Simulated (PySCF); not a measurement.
## AlNH3Cl3: geometry relaxation

System: AlNH3Cl3.
Method: PBE0-D3(BJ)/def2-SVPD geometry optimisation, gas phase (PySCF 2.14.0).

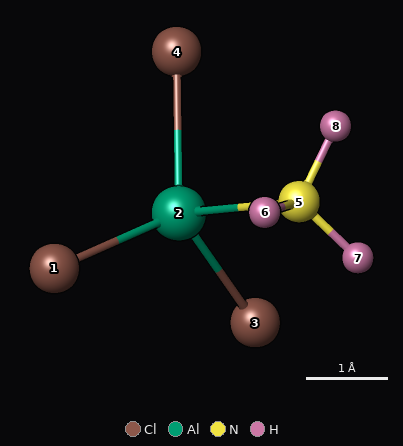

*The input geometry (ball-and-stick view, seen at a tilt; atoms are numbered from 1 in the order of the input). Sticks mark near contacts.*

Bond lengths as drawn: Al–Cl 2.02 to 2.09 Å, Al–N 2.16 Å and H–N 1.01 to 1.04 Å.

### Summary

```csv
quantity,value
outcome,converged
total energy,−1678.715292 hartree
dipole moment,6.25 D
point group,C3v
hardware,"1 CPU thread, shared host"
wall time,99 s
peak memory,0.68 GiB
```

### The input
```
{"job": {"xc": "PBE0", "basis": "def2-SVPD", "d3": "d3bj", "grid": 2, "kind": "geom", "shake": 0.01}, "charge": 0, "multiplicity": 1, "parts": [{"atoms": "0-3", "charge": 0, "multiplicity": 1}, {"atoms": "4-7", "charge": 0, "multiplicity": 1}]}
Cl    -1.626765     1.419476     0.032365
Al     0.003642     0.328814     0.510854
Cl    -0.119154    -1.703245     0.248468
Cl     1.881900     1.224627     0.316375
N     -0.175000     0.399649     2.660644
H     -0.898303     1.072010     2.943599
H     -0.412524    -0.510973     3.036435
H      0.718973     0.699584     3.095404
```

The first line tells a small driver script what to run in PySCF; the rest is the geometry in Å.

Launch command:
```bash
OMP_NUM_THREADS=1 python <driver script> task.json out
```

### The program's output
```
step   0  E = -1678.70494896  max force = 0.034113
step   1  E = -1678.71323579  max force = 0.015477
step   2  E = -1678.71434351  max force = 0.003320
step   3  E = -1678.71445155  max force = 0.002270
step   4  E = -1678.71449063  max force = 0.000620
step   5  E = -1678.71450205  max force = 0.000505
step   6  E = -1678.71452018  max force = 0.001087
step   7  E = -1678.71452969  max force = 0.001280
step   8  E = -1678.71454517  max force = 0.001008
step   9  E = -1678.71457959  max force = 0.001433
step  10  E = -1678.71468068  max force = 0.002544
step  11  E = -1678.71491097  max force = 0.003024
step  12  E = -1678.71510924  max force = 0.004111
step  13  E = -1678.71523716  max force = 0.002167
step  14  E = -1678.71527720  max force = 0.001678
step  15  E = -1678.71528664  max force = 0.000734
step  16  E = -1678.71529232  max force = 0.000179
optimisation converged
```

### Trajectory as extended XYZ (Å, eV, eV/Å), 13 of the 17 frames kept, from step=0 to step=16
```
8
Properties=species:S:1:pos:R:3:forces:R:3 step=0 energy=-45679.88838
Cl   -1.6268    1.4195    0.0324   -1.6483   1.1497  -0.6106
Al    0.0036    0.3288    0.5109    0.9895  -0.0453   1.7542
Cl   -0.1192   -1.7032    0.2485   -0.0330  -1.3541  -0.2544
Cl    1.8819    1.2246    0.3164    0.5889   0.2723  -0.1360
N    -0.1750    0.3997    2.6606    0.6441   0.6941  -0.3694
H    -0.8983    1.0720    2.9436    0.2300  -0.2654  -0.1067
H    -0.4125   -0.5110    3.0364   -0.1027  -0.2167   0.0846
H     0.7190    0.6996    3.0954   -0.6685  -0.2345  -0.3618
8
Properties=species:S:1:pos:R:3:forces:R:3 step=1 energy=-45680.11388
Cl   -1.8038    1.4341    0.0935    0.0059   0.0060   0.0380
Al   -0.0944    0.3007    0.6600    0.2415  -0.0686  -0.7958
Cl   -0.2329   -1.8071    0.3260    0.0220   0.1320   0.0463
Cl    1.8165    1.2069    0.2840   -0.1341  -0.0680  -0.0545
N    -0.0827    0.4306    2.5935   -0.2885  -0.1321   0.7423
H    -0.7468    1.1346    2.9198    0.0175   0.0188   0.0173
H    -0.3368   -0.4611    3.0264    0.0146   0.0748  -0.0157
H     0.8436    0.6905    2.9275    0.1211   0.0370   0.0221
8
Properties=species:S:1:pos:R:3:forces:R:3 step=3 energy=-45680.14696
Cl   -1.7889    1.4498    0.0895   -0.0107  -0.0100   0.0089
Al   -0.0791    0.3010    0.6180    0.1167   0.0173   0.0147
Cl   -0.2056   -1.8042    0.3199   -0.0079   0.0315   0.0107
Cl    1.8175    1.1994    0.2176   -0.0613  -0.0284  -0.0037
N    -0.0968    0.4270    2.6243   -0.0391  -0.0073  -0.0001
H    -0.7571    1.1365    2.9447    0.0096   0.0078  -0.0150
H    -0.3586   -0.4622    3.0517   -0.0005  -0.0010  -0.0119
H     0.8311    0.6823    2.9652   -0.0068  -0.0100  -0.0035
8
Properties=species:S:1:pos:R:3:forces:R:3 step=4 energy=-45680.14802
Cl   -1.7836    1.4452    0.0968   -0.0211   0.0107  -0.0078
Al   -0.0675    0.3037    0.6197    0.0319   0.0108   0.0114
Cl   -0.2018   -1.7993    0.3286    0.0000  -0.0246  -0.0046
Cl    1.8225    1.1990    0.2109   -0.0043  -0.0003  -0.0047
N    -0.1015    0.4266    2.6230    0.0088   0.0107  -0.0098
H    -0.7604    1.1399    2.9365   -0.0047   0.0085  -0.0024
H    -0.3701   -0.4626    3.0448   -0.0136  -0.0086  -0.0009
H     0.8249    0.6769    2.9706    0.0031  -0.0073   0.0188
8
Properties=species:S:1:pos:R:3:forces:R:3 step=5 energy=-45680.14833
Cl   -1.7796    1.4436    0.0966   -0.0140   0.0093  -0.0085
Al   -0.0609    0.3045    0.6201   -0.0021   0.0039   0.0095
Cl   -0.1974   -1.7988    0.3315    0.0030  -0.0260  -0.0054
Cl    1.8267    1.1990    0.2083    0.0122   0.0076  -0.0029
N    -0.1042    0.4272    2.6230    0.0238   0.0119  -0.0083
H    -0.7623    1.1434    2.9317   -0.0038   0.0046  -0.0004
H    -0.3804   -0.4617    3.0410   -0.0153  -0.0028  -0.0004
H     0.8206    0.6722    2.9786   -0.0038  -0.0085   0.0164
8
Properties=species:S:1:pos:R:3:forces:R:3 step=7 energy=-45680.14908
Cl   -1.7567    1.4382    0.0822    0.0240  -0.0135   0.0004
Al   -0.0336    0.3056    0.6214   -0.0658  -0.0168  -0.0083
Cl   -0.1701   -1.8021    0.3415    0.0091   0.0125   0.0002
Cl    1.8509    1.2001    0.2117    0.0282   0.0147   0.0075
N    -0.1183    0.4308    2.6225    0.0138  -0.0017   0.0033
H    -0.7670    1.1650    2.9086    0.0062   0.0012   0.0023
H    -0.4403   -0.4514    3.0226   -0.0110   0.0114   0.0009
H     0.7974    0.6432    3.0202   -0.0045  -0.0078  -0.0063
8
Properties=species:S:1:pos:R:3:forces:R:3 step=8 energy=-45680.14951
Cl   -1.7342    1.4335    0.0607    0.0365  -0.0246   0.0068
Al   -0.0142    0.3045    0.6224   -0.0518  -0.0188  -0.0182
Cl   -0.1435   -1.8058    0.3469    0.0091   0.0371   0.0031
Cl    1.8735    1.2020    0.2314    0.0110   0.0064   0.0133
N    -0.1322    0.4333    2.6213   -0.0230  -0.0105   0.0081
H    -0.7657    1.1872    2.8904    0.0154   0.0049   0.0039
H    -0.4976   -0.4382    3.0078   -0.0031   0.0126   0.0043
H     0.7763    0.6128    3.0500    0.0060  -0.0071  -0.0213
8
Properties=species:S:1:pos:R:3:forces:R:3 step=9 energy=-45680.15044
Cl   -1.6958    1.4248    0.0216    0.0381  -0.0301   0.0118
Al    0.0149    0.3019    0.6244   -0.0114  -0.0171  -0.0228
Cl   -0.0999   -1.8110    0.3537    0.0073   0.0563   0.0046
Cl    1.9094    1.2053    0.2749   -0.0167  -0.0068   0.0164
N    -0.1567    0.4364    2.6184   -0.0737  -0.0145   0.0079
H    -0.7566    1.2250    2.8644    0.0274   0.0092   0.0073
H    -0.5924   -0.4118    2.9836    0.0068   0.0112   0.0104
H     0.7396    0.5588    3.0898    0.0224  -0.0081  -0.0356
8
Properties=species:S:1:pos:R:3:forces:R:3 step=11 energy=-45680.15946
Cl   -1.5200    1.3797   -0.1543   -0.0065  -0.0135  -0.0086
Al    0.1243    0.2840    0.6401    0.1261  -0.0010   0.0222
Cl    0.0794   -1.8309    0.3858   -0.0071   0.0417   0.0062
Cl    2.0381    1.2142    0.5065   -0.0698  -0.0270  -0.0022
N    -0.2689    0.4467    2.5977   -0.1555   0.0150  -0.0288
H    -0.6542    1.3709    2.7969    0.0438   0.0088   0.0220
H    -0.9780   -0.2397    2.8592    0.0139  -0.0045   0.0278
H     0.5418    0.3044    3.1990    0.0550  -0.0194  -0.0385
8
Properties=species:S:1:pos:R:3:forces:R:3 step=12 energy=-45680.16486
Cl   -1.1449    1.2895   -0.4458   -0.0630   0.0442  -0.0609
Al    0.3038    0.2427    0.6987    0.2114   0.0571   0.1033
Cl    0.3395   -1.8712    0.5116   -0.0159  -0.0585  -0.0108
Cl    2.1969    1.1997    0.9519   -0.0929  -0.0501  -0.0281
N    -0.4661    0.4763    2.5282   -0.1516   0.0617  -0.0023
H    -0.3935    1.4505    2.8226    0.0487   0.0187   0.0077
H    -1.4590    0.2410    2.5259   -0.0142  -0.0432   0.0000
H    -0.0143   -0.0989    3.2377    0.0774  -0.0299  -0.0089
8
Properties=species:S:1:pos:R:3:forces:R:3 step=13 energy=-45680.16834
Cl   -1.3674    1.3345   -0.3110   -0.0388   0.0117  -0.0253
Al    0.1931    0.2680    0.6590    0.1114   0.0624   0.0496
Cl    0.1970   -1.8430    0.4233   -0.0104  -0.0378   0.0098
Cl    2.1020    1.2171    0.7168   -0.0432  -0.0156  -0.0042
N    -0.3614    0.4600    2.5731   -0.0478  -0.0168  -0.0292
H    -0.5262    1.4397    2.8060    0.0194   0.0029  -0.0022
H    -1.2266   -0.0497    2.7550    0.0034  -0.0023   0.0079
H     0.3520    0.1028    3.2088    0.0061  -0.0044  -0.0063
8
Properties=species:S:1:pos:R:3:forces:R:3 step=15 energy=-45680.16968
Cl   -1.2601    1.3116   -0.3865   -0.0176   0.0104  -0.0180
Al    0.2507    0.2608    0.6787    0.0378   0.0226   0.0205
Cl    0.2666   -1.8543    0.4712   -0.0042  -0.0263   0.0001
Cl    2.1486    1.2126    0.8359   -0.0077  -0.0041  -0.0042
N    -0.4176    0.4683    2.5508   -0.0152   0.0018  -0.0061
H    -0.4581    1.4543    2.8103   -0.0003   0.0010   0.0047
H    -1.3566    0.0818    2.6503   -0.0006  -0.0023   0.0042
H     0.1889   -0.0058    3.2201    0.0077  -0.0031  -0.0012
8
Properties=species:S:1:pos:R:3:forces:R:3 step=16 energy=-45680.16984
Cl   -1.2588    1.3115   -0.3906   -0.0020   0.0030  -0.0065
Al    0.2520    0.2626    0.6792    0.0002   0.0048   0.0024
Cl    0.2648   -1.8541    0.4743   -0.0008  -0.0092   0.0014
Cl    2.1491    1.2132    0.8370    0.0042   0.0016  -0.0015
N    -0.4189    0.4686    2.5505    0.0052   0.0021  -0.0033
H    -0.4596    1.4539    2.8122   -0.0045   0.0005   0.0047
H    -1.3568    0.0799    2.6514   -0.0025  -0.0018   0.0013
H     0.1906   -0.0062    3.2168    0.0003  -0.0011   0.0015
```

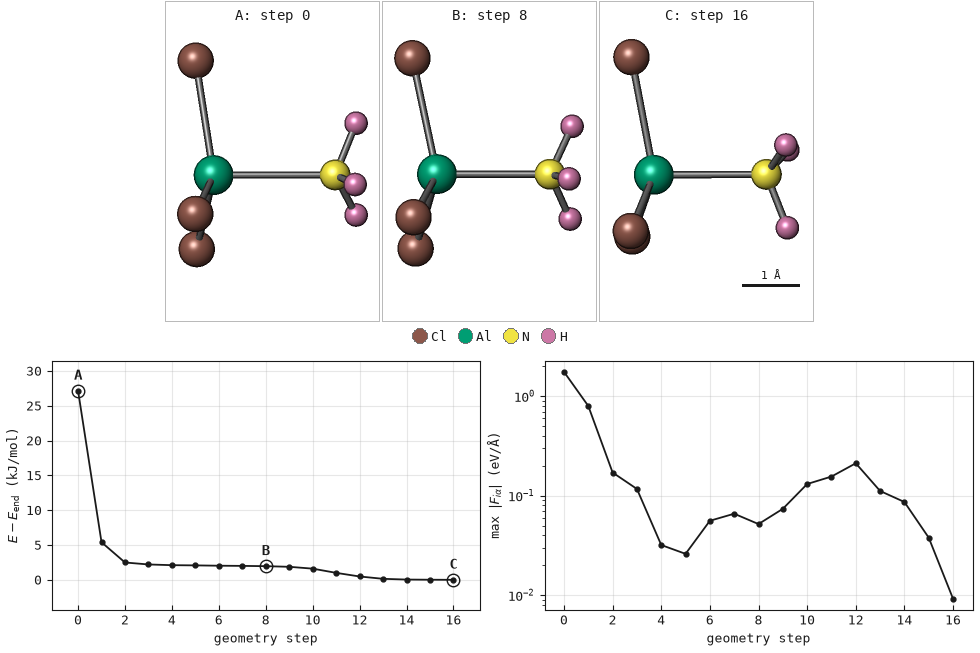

*Frames of the relaxation (ball-and-stick view, seen on its broad side) above the curves, on which the letters mark them (steps are counted from 0).*

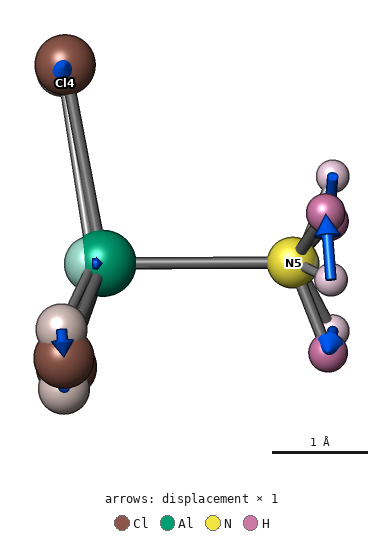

*Start (faint) and end (solid) with the displacements as blue arrows, at true length (ball-and-stick view, seen on its broad side). The two geometries are laid on each other by the best rigid fit.*

The largest move after the best rigid fit is that of H6, 0.72 Å. Largest moves by element: H 0.72 Å, Cl 0.33 Å, Al 0.11 Å, N 0.05 Å. Among the contacts that change: Al2–N5 2.158 → 1.998 Å, Cl1–Al2 2.019 → 2.128 Å, Al2–Cl3 2.053 → 2.127 Å, Al2–Cl4 2.090 → 2.128 Å. Among the angles that change: Cl3–Al2–N5 98.9° → 101.2°. After 16 geometry steps the energy has fallen by 27.2 kJ/mol. Largest force component: 1.8 eV/Å at the start, 0.0092 eV/Å at the end. (Atoms are counted from 1 in the order of the input.)

Hardware used: one thread of Intel Xeon 6975P-C. The machine was shared with other jobs.
